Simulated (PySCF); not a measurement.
C7H10OSi

```xyz
19

C     4.1499    1.7329   -0.6799
C     3.1556    1.2458   -0.1806
C     1.9815    0.6485    0.3802
C     1.9268   -0.8956    0.5419
Si    0.7117   -0.2445   -0.6948
C    -1.0759   -0.1575   -0.2767
C    -1.6093   -0.9458    0.6784
O    -2.8679   -0.9748    1.1160
C    -3.7918   -0.0891    0.5368
H     5.0293    2.1691   -1.1144
H     1.5504    1.2030    1.2241
H     1.5991   -1.2540    1.5238
H     2.8103   -1.4284    0.1750
H     1.0675   -0.3514   -2.1307
H    -1.7101    0.5624   -0.8039
H    -1.0090   -1.6858    1.2192
H    -4.7548   -0.2684    1.0300
H    -3.8973   -0.2716   -0.5464
H    -3.4910    0.9613    0.6927
```

Geometry: PBE0-D3(BJ)/def2-SVP.

All numbers below come from wB97X-D/def2-SVPD, SCF density, gas phase (PySCF).

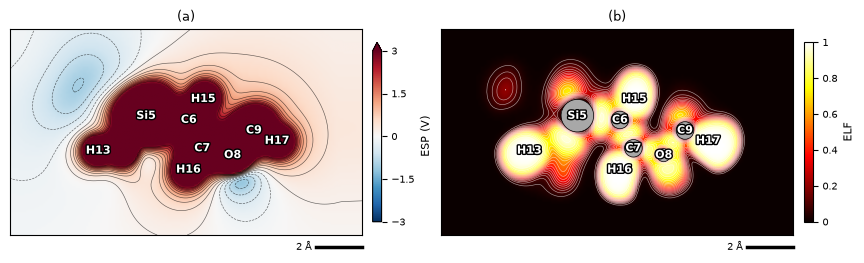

Figure 1. (a) electrostatic potential; (b) ELF on the plane of atoms Si5, C6 and C7. Grey discs cover the atomic cores in the ELF map.

Q: Interpret the plot.

A:
- The plane passes through Si, C, O and H nuclei.
- C–O (1.33 Å): the ELF peaks at about 0.90 between the atoms: a polar covalent bond.
- C–Si (1.84 Å): the ELF peaks at about 0.95 between the atoms; a shared electron pair.
- C–H (1.09 Å): the ELF climbs to about 1 towards the hydrogen, as it does in any bond to H; an ordinary covalent bond to hydrogen.
- C–C (1.35 Å): the ELF peaks at about 0.95 between the atoms; a covalent bond.
- C–O (1.40 Å): the ELF peaks at about 0.90 between the atoms, as expected for a polar covalent bond.
- The ELF also peaks beside O8, away from the bonds: lone-pair regions.
- In this plane, outside the dense part of the molecule, the potential is most negative (−1.1 V) near O8.

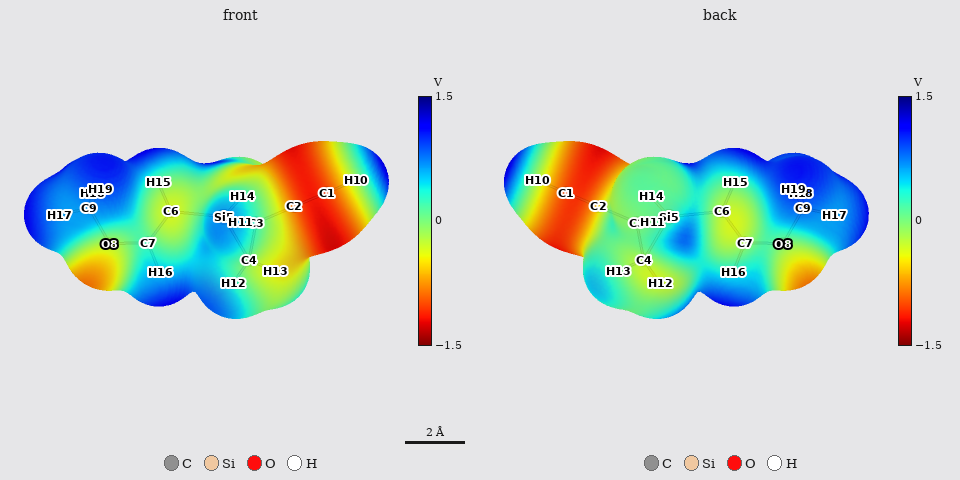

Figure 2. The electrostatic potential painted on the density surface at 0.002 e/bohr³, seen from the front and from behind; the colour scale runs from red (negative) to blue (positive).

Q: Where is the surface potential most negative and most positive?

A: The most negative region (about −1.2 V, or −28 kcal/mol for a unit charge) lies over C1 and C2, the most positive (about +1.2 V, or +28 kcal/mol for a unit charge) over the C, H and Si atoms.

Q: How polar is the molecule by this calculation?

A: Its dipole moment is 3.20 D.

Cost: the TDDFT wB97X-D/def2-SVPD run behind this (19 atoms in its input) took 8.7 min on one thread of AMD EPYC, with a peak memory of 1.3 GiB. The host was shared, so the time is rough.
